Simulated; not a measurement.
```yaml
atoms:
  - { symbol: C, position_ang: [-0.2470, 0.0790, -0.1292] }
  - { symbol: C, position_ang: [-0.2342, -0.8238, 0.8167] }
  - { symbol: C, position_ang: [-0.3890, 0.9410, -1.0118] }
  - { symbol: S, position_ang: [-0.1385, -1.9079, 1.9395] }
  - { symbol: H, position_ang: [-0.0873, 1.6226, -1.7757] }
```

Geometry: B3LYP-D3(BJ)/6-311G**.

Level of theory: isolated molecule in a Gaussian basis; Kohn-Sham density functional theory, functional PBE0.

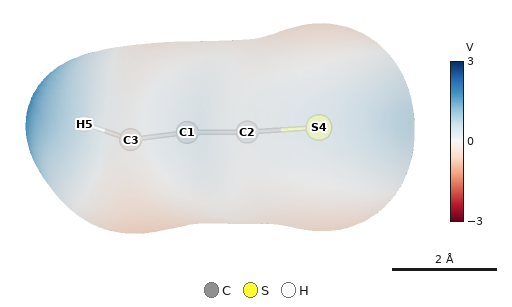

C3HS (SMILES [CH]=C=C=S) (doublet). The molecular electrostatic potential painted on the density surface at 0.002 e/bohr³, seen at a tilt; the colour scale runs from red (negative) to blue (positive).

Describe the electrostatic potential map.

The most negative region (about −0.6 V) lies over C1 and C3, the most positive (about +2.1 V) over H5.

How polar is the molecule by this calculation?

Its dipole moment is 1.33 D.

Run time: the run behind this (5 atoms in its input) took 46 s on one thread of Intel Xeon at 2.5 GHz (Skylake/Cascade Lake). The host was shared, so the time is rough. The program was a development build.
